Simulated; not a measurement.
# SrZnCl4: a trial structure relaxed

Aim: relax SrZnCl4 from this start, KPrTe4 type (P4/nbm, No. 125), and see where it ends.

Computed with an electronic-structure code (DFT PBE, scalar-relativistic, plane waves, PAW, unless a step's input says otherwise).

**1. Starting point**

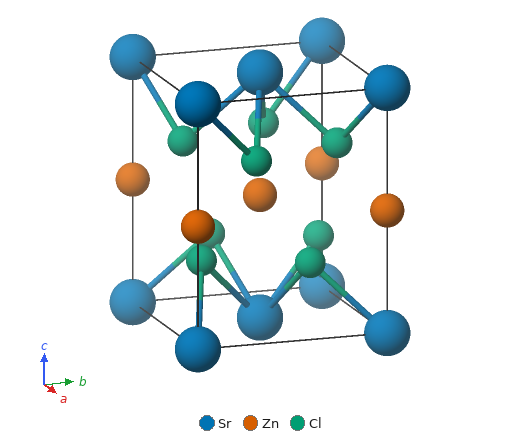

Start, viewed slightly off an axis; strontium blue, zinc orange, chlorine teal. Atoms on the faces are drawn again on the opposite ones.

Coordinates:

```cif
data_structure
_symmetry_space_group_name_H-M 'P4/nbm:1'
_symmetry_Int_Tables_number 125
_cell_length_a 6.2852
_cell_length_b 6.2852
_cell_length_c 7.9443
_cell_angle_alpha 90.000
_cell_angle_beta 90.000
_cell_angle_gamma 90.000
_cell_volume 313.82
loop_
_atom_site_label
_atom_site_type_symbol
_atom_site_symmetry_multiplicity
_atom_site_Wyckoff_symbol
_atom_site_fract_x
_atom_site_fract_y
_atom_site_fract_z
_atom_site_occupancy
Sr1 Sr 2 a 0.00000 0.00000 0.00000 1
Zn1 Zn 2 b 0.00000 0.00000 0.50000 1
Cl1 Cl 8 m 0.35816 0.85816 0.28351 1
```

**2. A first look at the start**

The input, input.yaml:

```yaml
crystal:
  lattice:
    - [6.2851629717, 0.0, 0.0]
    - [0.0, 6.2851629717, 0.0]
    - [0.0, 0.0, 7.9442686859]
  atoms:
    - { symbol: Sr, position: [0.0, 0.0, 0.0] }
    - { symbol: Sr, position: [0.5, 0.5, 0.0] }
    - { symbol: Zn, position: [0.0, 0.0, 0.5] }
    - { symbol: Zn, position: [0.5, 0.5, 0.5] }
    - { symbol: Cl, position: [0.35816, 0.85816, 0.28351] }
    - { symbol: Cl, position: [0.14184, 0.35816, 0.28351] }
    - { symbol: Cl, position: [0.64184, 0.14184, 0.28351] }
    - { symbol: Cl, position: [0.85816, 0.64184, 0.28351] }
    - { symbol: Cl, position: [0.35816, 0.14184, 0.71649] }
    - { symbol: Cl, position: [0.14184, 0.64184, 0.71649] }
    - { symbol: Cl, position: [0.64184, 0.85816, 0.71649] }
    - { symbol: Cl, position: [0.85816, 0.35816, 0.71649] }
basis:
  ecutwfc: 420
kpoints:
  mp_grid: { grid: [4, 4, 2] }
hamiltonian:
  xc: pbe
scf:
  occupations: { method: gaussian, width: 0.1 }
  lower_state_search: "off"
output:
  forces: true
  stress: true
  eigenvalues: true
```

Command:

```sh
> dft run input.yaml --threads 1 --pin off --max-ram 2560MiB --backend cpu --events-out ev --progress --plain --runs-dir out
```

Output (excerpt; [...] marks lines left out):

```text
[...]
SCF converged after 8 iterations
Free energy (F): -22373.502814 eV
[...]
E sigma→0 (E₀):  -22373.498692 eV
Entropy (-TS):   -0.008244 eV (-0.687 meV/atom)
Fermi energy:    4.875085 eV
[...]
--- Forces (eV/Å), atoms counted from 1 ---
  atom   1  Sr    -0.00000000     0.00000000    -0.00000000
  atom   2  Sr     0.00000000     0.00000000     0.00000000
  atom   3  Zn     0.00000000     0.00000000    -0.00000000
  atom   4  Zn    -0.00000000     0.00000000     0.00000000
  atom   5  Cl    -2.14523604    -2.14523604    -0.24587653
  atom   6  Cl     2.14523604    -2.14523604    -0.24587653
  atom   7  Cl     2.14523604     2.14523604    -0.24587653
  atom   8  Cl    -2.14523604     2.14523604    -0.24587653
[...]
--- Stress (GPa, compression-positive) ---
        4.857131       0.000000      -0.000000
        0.000000       4.857131      -0.000000
       -0.000000      -0.000000     -11.736539
  P = ⅓ Tr σ = -0.6741 GPa (-6.741 kbar)
--- Band table (eV; the first three rows and the last of 12) ---
[...]
```

Wall time 17 s (1 thread of Arm Neoverse V1, shared host); peak memory 0.58 GiB.

The probe gives pressure -0.7 GPa, largest force 3.04 eV/Å, gap on this mesh none (metal). With stress or forces this large, a rough relaxation on a coarse mesh goes ahead of the careful one.

[end of part 1 of 4]
